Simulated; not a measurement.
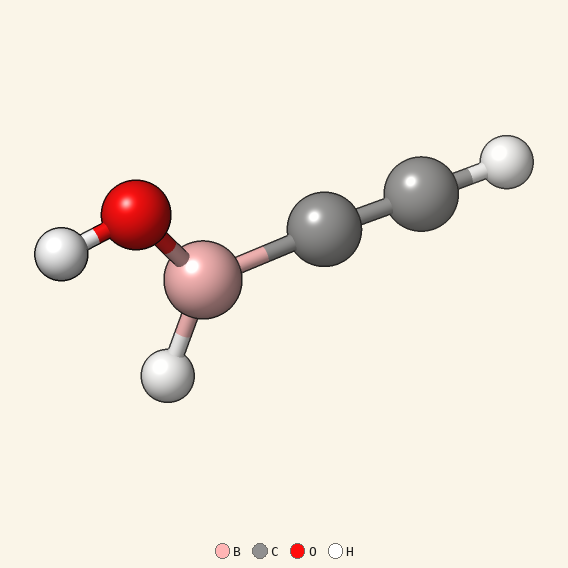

The geometry was computed by an optimisation with PBE0-D4/def2-TZVP. No frequency run is at hand to confirm it as a minimum. Method: RKS PBE0-D4/def2-TZVPP.

### Estimate the HOMO energy (Kohn–Sham orbital).

−8.14 eV.

### What is the dispersion correction?

−7.5 kJ/mol.

### Give the HOMO–LUMO gap at this level.

6.90 eV.

Time and hardware: the PBE0-D4/def2-TZVPP run behind this (7 atoms in its input) needed 1.4 s of wall time on 2 threads of Arm Neoverse V2. The host was shared, so the time is rough. The program was a development build.
